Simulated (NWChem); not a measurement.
## Run report: C2H6Si, single-point calculation (part 1 of 2)

System: C2H6Si.
Method: HF/3-21G, RHF (NWChem 7.3.0).

A bond length was changed on purpose from its optimised value.

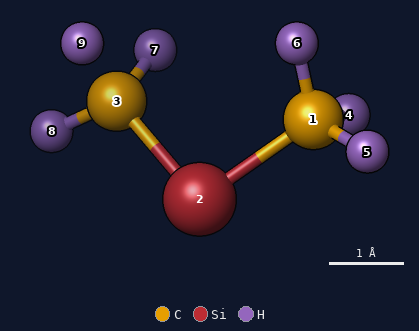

Figure 1. The input geometry (ball-and-stick view, seen at a tilt; atoms are numbered from 1 in the order of the input). Sticks are drawn by distance; a stretched bond gets none, so the picture shows separate pieces.

**Input**
```
start a
title "C2H6Si"
memory total 2200 mb
geometry units bohr noautosym nocenter noautoz
 C   -1.23862288   1.59797131  -1.95321525
 Si   1.45272507  -0.75851717  -2.15636081
 C    0.89544483  -2.40201198   0.97831688
 H   -2.94561249   0.52668557  -2.47648042
 H   -1.07289390   3.16209762  -3.28679498
 H   -1.57140365   2.33383066  -0.04856029
 H   -1.10294054  -2.63558213   1.46019705
 H    1.87054351  -4.21085783   1.15084888
 H    1.94415024  -0.75022127   2.84800624
end
basis spherical bse
 * library 3-21G
end
scf
 thresh 1e-08
 maxiter 80
 print medium
end
task scf energy
```

Run on 1 thread of Intel Xeon (Granite Rapids), 32 GiB of memory available, shared host.

Command:
```bash
nwchem a.nw > a.out
```

**Log**
```
Northwest Computational Chemistry Package (NWChem) 7.3.0
             --------------------------------------------------------

           Job information
           ---------------

    nwchem branch   = 7.3.0
    use scalapack   = T
    input           = a.nw
    prefix          = a.
    data base       = ./a.db
    status          = startup
    nproc           =        1

           Memory information
           ------------------

    heap     =     72089594 doubles =      550.0 Mbytes
    stack    =     72089599 doubles =      550.0 Mbytes
    global   =    144179200 doubles =     1100.0 Mbytes (distinct from heap & stack)
    total    =    288358393 doubles =     2200.0 Mbytes
    verify   = yes
    hardfail = no

           Directory information
           ---------------------

  0 permanent = .
  0 scratch   = .

                                NWChem Input Module
                                -------------------

                                      C2H6Si
                                      ------

                             Geometry "geometry" -> ""
                             -------------------------

 Output coordinates in a.u. (scale by  1.000000000 to convert to a.u.)

  No.       Tag          Charge          X              Y              Z
 ---- ---------------- ---------- -------------- -------------- --------------
    1 C                    6.0000    -1.23862288     1.59797131    -1.95321525
    2 Si                  14.0000     1.45272507    -0.75851717    -2.15636081
    3 C                    6.0000     0.89544483    -2.40201198     0.97831688
    4 H                    1.0000    -2.94561249     0.52668557    -2.47648042
    5 H                    1.0000    -1.07289390     3.16209762    -3.28679498
    6 H                    1.0000    -1.57140365     2.33383066    -0.04856029
    7 H                    1.0000    -1.10294054    -2.63558213     1.46019705
    8 H                    1.0000     1.87054351    -4.21085783     1.15084888
    9 H                    1.0000     1.94415024    -0.75022127     2.84800624

      Atomic Mass
      -----------

      C                 12.000000
      Si                27.976930
      H                  1.007825

 Effective nuclear repulsion energy (a.u.)      96.6331600273

            Nuclear Dipole moment (a.u.)
            ----------------------------
        X                 Y               Z
 ---------------- ---------------- ----------------
    15.4009258500   -17.0175317800   -36.3912250800

            XYZ format geometry
            -------------------
     9
 geometry
 C                    -0.65545105     0.84561006    -1.03359707
 Si                    0.76874906    -0.40139003    -1.14109708
 C                     0.47384903    -1.27109009     0.51770304
 H                    -1.55875111     0.27871002    -1.31049710
 H                    -0.56775104     1.67331012    -1.73929713
 H                    -0.83155106     1.23501009    -0.02569700
 H                    -0.58365104    -1.39469010     0.77270306
 H                     0.98984907    -2.22829016     0.60900304
 H                     1.02880008    -0.39700003     1.50710011

 ==============================================================================
                                internuclear distances
 ------------------------------------------------------------------------------
       center one      |      center two      | atomic units |       a.u.
 ------------------------------------------------------------------------------
    2 Si               |   1 C                |     3.58297  |     3.58297
    3 C                |   2 Si               |     3.58299  |     3.58299
    4 H                |   1 C                |     2.08213  |     2.08213
    5 H                |   1 C                |     2.06213  |     2.06213
    6 H                |   1 C                |     2.06880  |     2.06880
    7 H                |   3 C                |     2.06889  |     2.06889
    8 H                |   3 C                |     2.06216  |     2.06216
 ------------------------------------------------------------------------------
                         number of included internuclear distances:          7
 ==============================================================================

 ==============================================================================
                                 internuclear angles
 ------------------------------------------------------------------------------
        center 1       |       center 2       |       center 3       |  degrees
 ------------------------------------------------------------------------------
    2 Si               |   1 C                |   4 H                |   105.26
    2 Si               |   1 C                |   5 H                |   113.69
    2 Si               |   1 C                |   6 H                |   114.01
    4 H                |   1 C                |   5 H                |   107.07
    4 H                |   1 C                |   6 H                |   106.41
    5 H                |   1 C                |   6 H                |   109.79
    1 C                |   2 Si               |   3 C                |    97.77
    2 Si               |   3 C                |   7 H                |   113.94
    2 Si               |   3 C                |   8 H                |   113.70
    7 H                |   3 C                |   8 H                |   109.77
 ------------------------------------------------------------------------------
                            number of included internuclear angles:         10
 ==============================================================================

 Summary of "ao basis" -> "" (spherical)
 ------------------------------------------------------------------------------
       Tag                 Description            Shells   Functions and Types
 ---------------- ------------------------------  ------  ---------------------
 *                           3-21G                    on all atoms

                      Basis "ao basis" -> "ao basis" (spherical)
                      -----
  [basis functions not shown]

 Summary of "ao basis" -> "ao basis" (spherical)
 ------------------------------------------------------------------------------
       Tag                 Description            Shells   Functions and Types
 ---------------- ------------------------------  ------  ---------------------
 C                           3-21G                   5        9   3s2p
 Si                          3-21G                   7       13   4s3p
 H                           3-21G                   2        2   2s

                                 NWChem SCF Module
                                 -----------------

                                      C2H6Si

  ao basis        = "ao basis"
  functions       =    43
  atoms           =     9
  closed shells   =    16
  open shells     =     0
  charge          =   0.00
  wavefunction    = RHF
  input vectors   = atomic
  output vectors  = ./a.movecs
  use symmetry    = F
  symmetry adapt  = F

 Summary of "ao basis" -> "ao basis" (spherical)
 ------------------------------------------------------------------------------
       Tag                 Description            Shells   Functions and Types
 ---------------- ------------------------------  ------  ---------------------
 C                           3-21G                   5        9   3s2p
 Si                          3-21G                   7       13   4s3p
 H                           3-21G                   2        2   2s

 Forming initial guess at       0.0s

      Superposition of Atomic Density Guess
      -------------------------------------

 Sum of atomic energies:        -365.23793416

      Non-variational initial energy
      ------------------------------

 Total energy =    -366.470124
 1-e energy   =    -694.048564
 2-e energy   =     230.945280
 HOMO         =      -0.202741
 LUMO         =      -0.047219

 Starting SCF solution at       0.0s

 ----------------------------------------------
         Quadratically convergent ROHF

 Convergence threshold     :          1.000E-08
 Maximum no. of iterations :           80
 Final Fock-matrix accuracy:          1.000E-10
 ----------------------------------------------

              iter       energy          gnorm     gmax       time
             ----- ------------------- --------- --------- --------
                 1     -366.0980972394  5.39D-01  1.26D-01      0.1
                 2     -366.1221564550  1.66D-01  5.11D-02      0.1
                 3     -366.1250400568  6.02D-03  1.91D-03      0.3
                 4     -366.1250473015  2.40D-05  1.15D-05      0.5
                 5     -366.1250473017  5.82D-10  1.83D-10      0.9

       Final RHF  results
       ------------------

         Total SCF energy =   -366.125047301730
      One-electron energy =   -696.240648367070
      Two-electron energy =    233.482441038085
 Nuclear repulsion energy =     96.633160027254

        Time for solution =      0.8s

             Final eigenvalues
             -----------------

              1
    1  -68.2962
    2  -11.1785
    3  -11.1449
    4   -6.0981
    5   -4.1913
    6   -4.1901
    7   -4.1887
    8   -0.9576
    9   -0.9087
   10   -0.6116
   11   -0.5735
   12   -0.5529
   13   -0.5415
   14   -0.4804
   15   -0.4224
   16   -0.3015
   17    0.0451
   18    0.1814
   19    0.2085
   20    0.2696
   21    0.3069
   22    0.3258
   23    0.3382
   24    0.3539
   25    0.3686
   26    0.5158

                       ROHF Final Molecular Orbital Analysis
                       -------------------------------------

 Vector    7  Occ=2.000000D+00  E=-4.188667D+00
              MO Center=  7.7D-01, -4.0D-01, -1.1D+00, r^2= 1.0D-01
   Bfn.  Coefficient  Atom+Function         Bfn.  Coefficient  Atom+Function
  ----- ------------  ---------------      ----- ------------  ---------------
    14     -0.695034  2 Si pz                12      0.650477  2 Si px
    13     -0.207564  2 Si py
```

Time and hardware: the NWChem run behind this (9 atoms in its input) took 1.4 s (wall time) on one thread of Intel Xeon 6975P-C (Granite Rapids). The machine was shared, so the time is rough.
